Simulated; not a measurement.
La: geometry relaxation

System: La (I4₁/amd, 2 atoms in the cell).
Method: DFT, PBE, all-electron LAPW, scalar-relativistic, no spin polarisation.

It belongs to a series of runs on one base structure; here: beta_tin relaxed under pressure, LAPW.

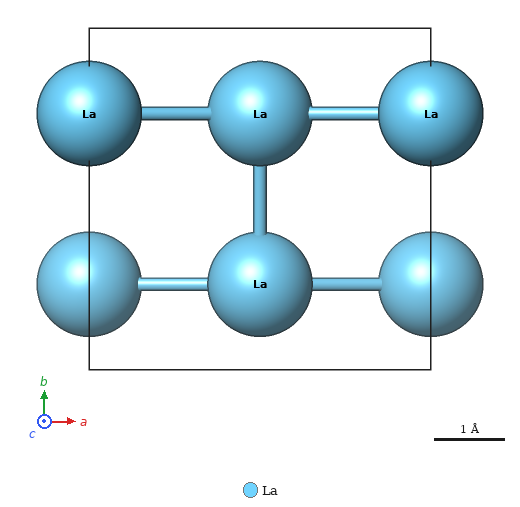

Fig. 1: The structure as given in the input (ball-and-stick view of the cell 2 times as large as that of the calculation, set on its symmetry axes, along the c axis). An atom can appear more than once, as a periodic image.

### Input file
```yaml
crystal:
  lattice:
    - [-2.4498774223, 2.4498774223, 1.3452386685]
    - [2.4498774223, -2.4498774223, 1.3452386685]
    - [2.4498774223, 2.4498774223, -1.3452386685]
  atoms:
    - { symbol: La, position: [-0.375, -0.125, -0.25] }
    - { symbol: La, position: [0.375, 0.125, 0.25] }
kpoints:
  mp_grid: { grid: [16, 16, 16] }
scf:
  occupations: { method: fermi_dirac, width: 0.05 }
hamiltonian:
  xc: pbe
  pseudopotentials: { kind: all_electron, lapw: { basis_error: 0.0005 } }
output:
  forces: true
  stress: true
  eigenvalues: true
relax:
  f_tol: 0.005
  max_steps: 12
  cell: { p_target: 130.0, stress_tol: 0.065 }
```

Command:
```bash
dft run input.yaml --threads 1 --pin off --max-ram 3584MiB --backend cpu --events-out ev --progress --plain --runs-dir out
```

### What the program printed
```
The last accepted step is kept in [file] (removed where the run ends without a failure and the disk answers)
LAPW: plane waves up to 9.448 Å⁻¹, error target 5.0e-4 eV per atom; small_component_spin mean_spin; La in spheres of 1.232 Å, 29 of its electrons in bands, Dirac shells [] (how accurate: hamiltonian.pseudopotentials.lapw.basis_error, Limitations)
Engine: dft, aarch64-unknown-linux-gnu
Pseudopotentials: kind: all_electron
Pseudopotential: La, LAPW, valence charge 29, lapw/all_electron/scalar/gaussian/La, Koelling and Harmon's equation, gaussian nucleus
Functional definition: PBE
  parameter kappa = 0.804
  parameter beta = 0.06672455060314922
  exchange = pbe_x(kappa = kappa, mu = beta*pi^2/3)
  correlation = pbe_c(beta = beta)
Crystal: 2 atoms, lattice volume = 32.296 Å³
Basis set: ecut = 340.1242369999862 eV, 453 PW (Γ), FFT grids on a1+a2, a2, a3, exchange–correlation at level 2
Bands: 35, of which v1, the nominal top of the filled ones, is band 29 counted from 1 (28 counted from 0)
Symmetry: 16 space group operations
Space group: I41/amd (ITA 141), of the structure as read, at distance tolerance 3.2e-5 Å
k-points: 349 of 4096
Non-local potential: La, projectors of the file, none
Initial density: superposition of atomic densities (chi_scale 0.1, normalization cell)
Initial wavefunctions: plane waves of lowest kinetic energy (no species holds an atomic orbital)
Functional: x = pbe(κ = 0.804, μ = 0.2195149727645171), c = pbe(β = 0.06672455060314922)
iter 1 solved again at ethr=1.22e-4 eV; its pass at ethr=1.00e-1 eV (dr2=7.05e-2 eV) is discarded
SCF iter   1: F=—  HF=-462208.840774 eV  |F-HF|=—  |Δ(HF+E_count)|=         —  Δρ=2.12e-2  dr2=7.16e-2  ethr=1.22e-4  ⟨swp⟩=3.0  Hψ=85108  notcnv=0
preconditioner: auto → Kerker (q_TF=auto, 3.008 Å⁻¹)  [metal: Δε(μ)=0.003 eV  Ē_g=13.544 eV  σ=0.050 eV  W_gap=0.02  n_scr=16 (ndim 8)  ℏωp=27.7 eV  f_vac=0.000  D(μ)=1.60/eV (n_scr^D=16)]
SCF iter   2: F=—  HF=-462208.791398 eV  |F-HF|=—  |Δ(HF+E_count)|=   4.94e-2  Δρ=1.29e-2  dr2=3.35e-2  ethr=1.22e-4  ⟨swp⟩=3.0  Hψ=42091  notcnv=0
SCF iter   3: F=—  HF=-462208.780997 eV  |F-HF|=—  |Δ(HF+E_count)|=   1.04e-2  Δρ=5.02e-3  dr2=6.19e-3  ethr=5.77e-5  ⟨swp⟩=2.0  Hψ=38938  notcnv=0
SCF iter   4: F=—  HF=-462208.780035 eV  |F-HF|=—  |Δ(HF+E_count)|=         —  Δρ=2.11e-3  dr2=1.39e-3  ethr=1.07e-5  ⟨swp⟩=2.1  Hψ=39024  notcnv=0
the basis was enlarged: its passes take 801.6 KiB over the memory plan, 1 of 1 planned eigensolver slots
iter 5 solved again at ethr=3.73e-8 eV; its pass at ethr=2.39e-6 eV (dr2=2.16e-5 eV) is discarded
SCF iter   5: F=—  HF=-462208.779683 eV  |F-HF|=—  |Δ(HF+E_count)|=   3.53e-4  Δρ=2.72e-4  dr2=2.17e-5  ethr=3.73e-8  ⟨swp⟩=2.0  Hψ=64787  notcnv=0
SCF iter   6: F=—  HF=-462208.779672 eV  |F-HF|=—  |Δ(HF+E_count)|=   1.06e-5  Δρ=9.79e-5  dr2=2.59e-6  ethr=3.73e-8  ⟨swp⟩=2.4  Hψ=39141  notcnv=0
SCF iter   7: F=—  HF=-462208.779673 eV  |F-HF|=—  |Δ(HF+E_count)|=   5.95e-7  Δρ=2.69e-5  dr2=2.59e-7  ethr=4.46e-9  ⟨swp⟩=2.0  Hψ=38920  notcnv=0
SCF iter   8: F=-462208.779673 eV  HF=-462208.779673 eV  |F-HF|=5.12e-9  |Δ(HF+E_count)|=   7.58e-8  Δρ=6.77e-6  dr2=1.31e-8  ethr=4.46e-10  ⟨swp⟩=2.7  Hψ=39292  notcnv=0
SCF 1 converged in 8 iterations: F = -462208.779673 eV  dr2 = 1.31e-8
relax step   1: F+E_penalty+E_count = -462208.77967276 eV  Δ(F+E_penalty+E_count) = +0.000e0 eV  max|allowed force component| = 8.674e-18 eV/Å  Δτ_max = 0.0000 Å  P = +129.304 GPa  Ω = 32.296 Å³  (8 SCF iters, accepted)
Crystal: 2 atoms, lattice volume = 32.082 Å³
Basis set: ecut = 341.6351956271703 eV, 453 PW (Γ), FFT grids on a1+a2, a2, a3, exchange–correlation at level 2
Initial density: handed on by an earlier stage of this run
Initial wavefunctions: those handed on with the density
iter 1 solved again at ethr=9.86e-8 eV; its pass at ethr=1.00e-1 eV (dr2=5.72e-5 eV) is discarded
SCF iter   1: F=—  HF=-462208.604691 eV  |F-HF|=—  |Δ(HF+E_count)|=         —  Δρ=1.40e-4  dr2=5.29e-6  ethr=9.86e-8  ⟨swp⟩=6.0  Hψ=72363  notcnv=0
preconditioner: auto → Kerker (q_TF=auto, 3.011 Å⁻¹)  [metal: Δε(μ)=0.003 eV  Ē_g=13.488 eV  σ=0.050 eV  W_gap=0.02  n_scr=16 (ndim 8)  ℏωp=27.8 eV  f_vac=0.000  D(μ)=1.65/eV (n_scr^D=16)]
SCF iter   2: F=—  HF=-462208.604689 eV  |F-HF|=—  |Δ(HF+E_count)|=   1.89e-6  Δρ=1.28e-4  dr2=4.93e-6  ethr=9.12e-9  ⟨swp⟩=3.0  Hψ=39650  notcnv=0
SCF iter   3: F=—  HF=-462208.604689 eV  |F-HF|=—  |Δ(HF+E_count)|=   1.35e-7  Δρ=6.47e-5  dr2=1.46e-6  ethr=8.50e-9  ⟨swp⟩=2.2  Hψ=39019  notcnv=0
SCF iter   4: F=—  HF=-462208.604689 eV  |F-HF|=—  |Δ(HF+E_count)|=   1.65e-7  Δρ=2.75e-5  dr2=2.95e-7  ethr=2.52e-9  ⟨swp⟩=2.0  Hψ=38920  notcnv=0
iter 5 solved again at ethr=1.75e-11 eV; its pass at ethr=5.09e-10 eV (dr2=1.02e-8 eV) is discarded
SCF iter   5: F=-462208.604689 eV  HF=-462208.604689 eV  |F-HF|=3.67e-9  |Δ(HF+E_count)|=   1.22e-8  Δρ=5.56e-6  dr2=1.02e-8  ethr=1.75e-11  ⟨swp⟩=2.0  Hψ=63886  notcnv=0
SCF 2 converged in 5 iterations: F = -462208.604689 eV  dr2 = 1.02e-8
relax step   2: F+E_penalty+E_count = -462208.60468914 eV  Δ(F+E_penalty+E_count) = +1.750e-1 eV  max|allowed force component| = 0.000e0 eV/Å  Δτ_max = 0.0000 Å  P = +132.732 GPa  Ω = 32.082 Å³  (5 SCF iters, rejected (line search))
Crystal: 2 atoms, lattice volume = 32.252 Å³
Basis set: ecut = 340.43534372759854 eV, 453 PW (Γ), FFT grids on a1+a2, a2, a3, exchange–correlation at level 2
iter 1 solved again at ethr=8.89e-8 eV; its pass at ethr=1.00e-1 eV (dr2=5.15e-5 eV) is discarded
SCF iter   1: F=—  HF=-462208.743859 eV  |F-HF|=—  |Δ(HF+E_count)|=         —  Δρ=1.09e-4  dr2=3.11e-6  ethr=8.89e-8  ⟨swp⟩=6.0  Hψ=71838  notcnv=0
preconditioner: auto → Kerker (q_TF=auto, 3.009 Å⁻¹)  [metal: Δε(μ)=0.002 eV  Ē_g=13.475 eV  σ=0.050 eV  W_gap=0.01  n_scr=16 (ndim 8)  ℏωp=27.7 eV  f_vac=0.000  D(μ)=1.66/eV (n_scr^D=16)]
SCF iter   2: F=—  HF=-462208.743858 eV  |F-HF|=—  |Δ(HF+E_count)|=   7.96e-7  Δρ=1.00e-4  dr2=2.99e-6  ethr=5.36e-9  ⟨swp⟩=3.0  Hψ=39650  notcnv=0
SCF iter   3: F=—  HF=-462208.743858 eV  |F-HF|=—  |Δ(HF+E_count)|=   6.21e-8  Δρ=4.99e-5  dr2=8.81e-7  ethr=5.16e-9  ⟨swp⟩=2.3  Hψ=39052  notcnv=0
SCF iter   4: F=—  HF=-462208.743858 eV  |F-HF|=—  |Δ(HF+E_count)|=   9.77e-8  Δρ=2.15e-5  dr2=1.83e-7  ethr=1.52e-9  ⟨swp⟩=2.0  Hψ=38920  notcnv=0
iter 5 solved again at ethr=1.11e-11 eV; its pass at ethr=3.15e-10 eV (dr2=6.46e-9 eV) is discarded
SCF iter   5: F=-462208.743858 eV  HF=-462208.743858 eV  |F-HF|=2.74e-9  |Δ(HF+E_count)|=   7.74e-9  Δρ=4.39e-6  dr2=6.45e-9  ethr=1.11e-11  ⟨swp⟩=2.0  Hψ=63885  notcnv=0
SCF 3 converged in 5 iterations: F = -462208.743858 eV  dr2 = 6.45e-9
relax step   3: F+E_penalty+E_count = -462208.74385773 eV  Δ(F+E_penalty+E_count) = +3.582e-2 eV  max|allowed force component| = 3.469e-18 eV/Å  Δτ_max = 0.0000 Å  P = +130.000 GPa  Ω = 32.252 Å³  (5 SCF iters, accepted)
iter 1 solved again at ethr=6.57e-10 eV; its pass at ethr=1.00e-1 eV (dr2=3.81e-7 eV) is discarded
SCF iter   1: F=—  HF=-462208.743858 eV  |F-HF|=—  |Δ(HF+E_count)|=         —  Δρ=2.50e-6  dr2=2.13e-9  ethr=6.57e-10  ⟨swp⟩=7.7  Hψ=100768  notcnv=0  reapply=292
preconditioner: auto → Kerker (q_TF=auto, 3.009 Å⁻¹)  [metal: Δε(μ)=0.002 eV  Ē_g=13.474 eV  σ=0.050 eV  W_gap=0.01  n_scr=16 (ndim 8)  ℏωp=27.7 eV  f_vac=0.000  D(μ)=1.66/eV (n_scr^D=16)]
SCF iter   2: F=-462208.743858 eV  HF=-462208.743858 eV  |F-HF|=2.91e-10  |Δ(HF+E_count)|=   1.14e-7  Δρ=1.98e-6  dr2=1.44e-9  ethr=5.95e-12 (applied; sched 3.67e-12)  ⟨swp⟩=2.6  Hψ=39355  notcnv=0
SCF 4 converged in 2 iterations: F = -462208.743858 eV  dr2 = 1.44e-9
relax step   4: F+E_penalty+E_count = -462208.74385772 eV  Δ(F+E_penalty+E_count) = +1.787e-8 eV  max|allowed force component| = 3.469e-18 eV/Å  Δτ_max = 0.0000 Å  P = +130.000 GPa  Ω = 32.252 Å³  stress off target by 2.83e-2 GPa  SCF on the basis re-selected at this cell (its energy is not comparable with the rows above)  (2 SCF iters)
```

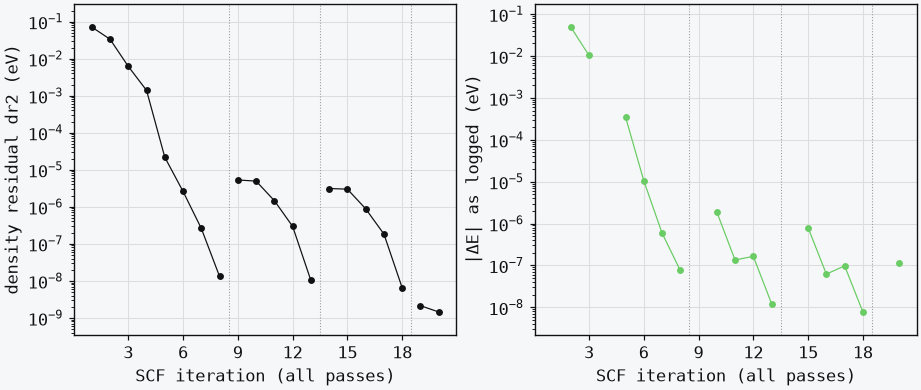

Fig. 2: Convergence of the self-consistent field: density residual dr2 and size of the energy change against the SCF iteration. The dotted lines part the SCF passes of the relaxation: geometry steps, rejected trials and re-solves on a re-selected basis. The passes take 8, 5, 5 and 2 iterations.

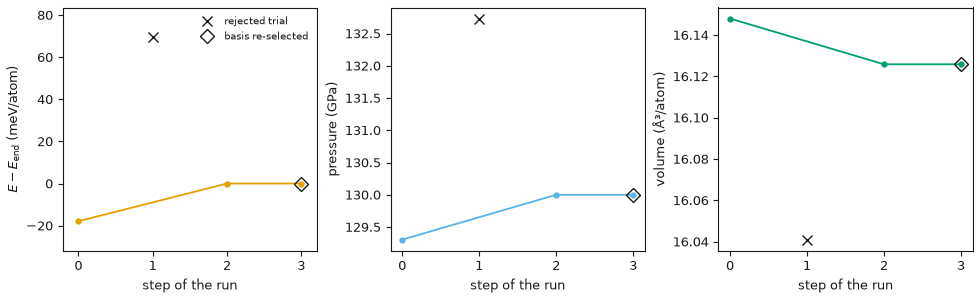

Fig. 3: Progress of the relaxation, step by step (the first geometry is step 0 here and step 1 in the log). The atoms keep their places relative to the cell (all moves are under 0.005 Å). The volume changes by −0.1 %, with a = b 4.900 → 4.898 Å (0.0 %), c 2.690 → 2.689 Å (−0.1 %). The space group stays I4_1/amd (No. 141). Over 2 geometry steps the energy rises by 17.9 meV per atom. All forces vanish by symmetry, so only the cell relaxes. The pressure goes from 129.30 to 130.00 GPa. The line search rejected the trial step at point 1 (counted from 0) and went back. A last SCF at the same geometry on a re-selected plane-wave basis shifts the energy by next to nothing (0.0 meV per atom). (Atoms are counted from 1 in the order of the input.)

```
basis re-selected at this cell: Δ(F+E_penalty+E_count) = +1.787e-8 eV, ΔP = -0.000 GPa vs the last step (what re-selecting the basis moved, after the strain that the cell walked since its last selection, with what the two solves' SCF thresholds leave and, on support functions, any second-order correction that the steps lacked; it is no measure of the basis error at this ecutwfc). This SCF's stress stands 2.83e-2 GPa from its target on what of the cell is left free (relax.cell.stress_tol is 6.50e-2 GPa) and its largest allowed force component is 3.47e-18 eV/Å (relax.f_tol is 5.00e-3 eV/Å): within both
SCF converged after 2 iterations
Free energy (F): -462208.743858 eV
Harris-Foulkes:  -462208.743858 eV  (|F-HF|=2.91e-10)
Internal energy: -462208.730001 eV  (E = F + TS)
E sigma→0 (E₀):  -462208.736929 eV
Entropy (-TS):   -0.013857 eV (-6.928 meV/atom)
Fermi energy:    33.316648 eV
--- Per-component energies (eV) ---
  E_band       = -3598.784909
  E_kinetic    = 493719.212051
  E_xc         = -11129.591121
  E_electrostatic = -944798.350930  (all electrons and nuclei)
  E_smearing   = -0.013857  (= −TS)
  E_closure    = 0.000000  (closes the sum)
  E_atoms      = -462206.712841  (free atoms, spherical and without spin; not in F)
  Σ components = -462208.743858   (vs F -462208.743858, Δ=0.00e0)
  Basis errors (estimates in eV, not in F): energy 2.8e-4 per atom: plane waves 2.6e-4 (1.4e-4 summed), levels above the bands 4.5e-26, relativity 3.5e-8, radial functions 1.7e-5, core shells 1.6e-9; eigenvalues (radial functions only) 1.0e-7; not estimated: angular momenta, meshes, grids; target (lapw.basis_error) 5.0e-4; muffin-tin radii La 1.232 Å
--- Forces (eV/Å), atoms counted from 1 ---
  atom   1  La     0.00000000    -0.00000000     0.00000000
  atom   2  La    -0.00000000    -0.00000000     0.00000000
  max |Σ_I F_I| component: 6.94e-18 eV/Å
--- Stress (GPa, compression-positive) ---
      130.013561       0.000000       0.000000
        0.000000     130.013561      -0.000000
        0.000000      -0.000000     129.971721
  P = ⅓ Tr σ = 129.9996 GPa (1299.996 kbar)
--- Band table (eV; the first three rows and the last of 349) ---
  k-point 0: bands = ["-223.3240", "-223.3238", "-157.0130", "-157.0130", "-156.9538", "-156.9538", "-156.9523", "-156.9523", "-61.1406", "-61.1302", "-61.1072", "-61.0949", "-61.0949", "-61.0924", "-61.0924", "-61.0668", "-61.0495", "-61.0482", "-1.9022", "3.3381", "13.4552", "13.4552", "21.0125", "21.1841", "21.3190", "21.3190", "26.6027", "31.7384", "32.6281", "32.6589", "34.3136", "34.3443", "34.3443", "34.4574", "34.4574"]
  k-point 1: bands = ["-223.3240", "-223.3238", "-157.0130", "-157.0130", "-156.9538", "-156.9538", "-156.9523", "-156.9523", "-61.1406", "-61.1304", "-61.1070", "-61.0950", "-61.0948", "-61.0924", "-61.0920", "-61.0666", "-61.0499", "-61.0483", "-1.8663", "3.2597", "13.4984", "13.5240", "20.7112", "21.1811", "21.1912", "21.4811", "26.7297", "31.8682", "32.5825", "32.6063", "34.2748", "34.4142", "34.4994", "34.5082", "34.6232"]
  k-point 2: bands = ["-223.3240", "-223.3238", "-157.0130", "-157.0130", "-156.9538", "-156.9538", "-156.9523", "-156.9523", "-61.1404", "-61.1309", "-61.1065", "-61.0953", "-61.0945", "-61.0923", "-61.0910", "-61.0661", "-61.0512", "-61.0488", "-1.7589", "3.0344", "13.6277", "13.7240", "20.1794", "20.8309", "21.1734", "21.6178", "27.1050", "32.2367", "32.4652", "32.4727", "34.3744", "34.6115", "34.6196", "34.6404", "35.1855"]
  k-point 348: bands = ["-223.3239", "-223.3239", "-157.0130", "-157.0130", "-156.9539", "-156.9539", "-156.9522", "-156.9522", "-61.1380", "-61.1380", "-61.0950", "-61.0950", "-61.0922", "-61.0922", "-61.0758", "-61.0758", "-61.0572", "-61.0572", "0.6479", "0.6479", "11.4226", "11.4226", "20.6926", "20.6926", "23.1426", "23.1426", "33.2858", "33.2858", "34.1406", "34.1406", "35.4030", "35.4030", "35.7828", "35.7828", "35.8794"]
--- Relaxed structure (3 steps of the walk, 2 accepted, 1 SCFs on fresh bases) ---
  F+E_penalty+E_count = -462208.74385772 eV   max|allowed force component| = 3.469e-18 eV/Å   (the final SCF, on the basis selected at the relaxed cell)
  cell:  # Å, volume = 32.2517 Å³
    - [-2.448977358818162, 2.448977358818162, 1.3443827183605024]
    - [2.448977358818162, -2.448977358818162, 1.3443827183605024]
    - [2.448977358818162, 2.448977358818162, -1.3443827183605024]
  atoms:
    - { symbol: La, position: [-0.37499999999999994, -0.12499999999999999, -0.24999999999999997] }
    - { symbol: La, position: [0.37499999999999994, 0.12499999999999999, 0.24999999999999997] }
```

### Trajectory as extended XYZ (Å, eV, eV/Å), 4 frames, from step=1 to step=4
```
2
Lattice="-2.4499 2.4499 1.3452 2.4499 -2.4499 1.3452 2.4499 2.4499 -1.3452" Properties=species:S:1:pos:R:3:forces:R:3 step=1 energy=-462208.77967 pressure_GPa=129.30
La    0.0000   -1.2249   -0.3363    0.0000   0.0000   0.0000
La    0.0000    1.2249    0.3363    0.0000   0.0000   0.0000
2
Lattice="-2.4452 2.4452 1.3414 2.4452 -2.4452 1.3414 2.4452 2.4452 -1.3414" Properties=species:S:1:pos:R:3:forces:R:3 step=2 energy=-462208.60469 pressure_GPa=132.73 accepted=F
La    0.0000   -1.2226   -0.3354    0.0000   0.0000   0.0000
La    0.0000    1.2226    0.3354    0.0000   0.0000   0.0000
2
Lattice="-2.4490 2.4490 1.3444 2.4490 -2.4490 1.3444 2.4490 2.4490 -1.3444" Properties=species:S:1:pos:R:3:forces:R:3 step=3 energy=-462208.74386 pressure_GPa=130.00
La    0.0000   -1.2245   -0.3361    0.0000   0.0000   0.0000
La    0.0000    1.2245    0.3361    0.0000   0.0000   0.0000
2
Lattice="-2.4490 2.4490 1.3444 2.4490 -2.4490 1.3444 2.4490 2.4490 -1.3444" Properties=species:S:1:pos:R:3:forces:R:3 step=4 energy=-462208.74386 pressure_GPa=130.00
La    0.0000   -1.2245   -0.3361    0.0000   0.0000   0.0000
La    0.0000    1.2245    0.3361    0.0000   0.0000   0.0000
```

### Results in brief

```json
{"quantity": "outcome", "value": "converged"}
{"quantity": "space group (tolerance 0.01 Å)", "value": "I4₁/amd (141)"}
{"quantity": "electrons in bands (core shells apart)", "value": "58"}
{"quantity": "free energy", "value": "−462208.7439 eV"}
{"quantity": "Fermi energy", "value": "33.317 eV"}
{"quantity": "pressure", "value": "130.00 GPa"}
{"quantity": "final volume", "value": "32.25 Å³"}
{"quantity": "largest force (length of the vector) at the end", "value": "under 0.001 eV/Å"}
{"quantity": "final cell", "value": "a = 3.715 Å, b = 3.715 Å, c = 3.715 Å, α = 97.52°, β = 97.52°, γ = 137.57°"}
{"quantity": "hardware", "value": "1 thread of Arm Neoverse V2, 112 GiB of memory available, shared host"}
{"quantity": "wall time", "value": "5.6 min"}
{"quantity": "peak memory", "value": "1.2 GiB"}
```

### Notes

The cell was relaxed to the target pressure of the input; what is minimised is then the enthalpy E + pV.
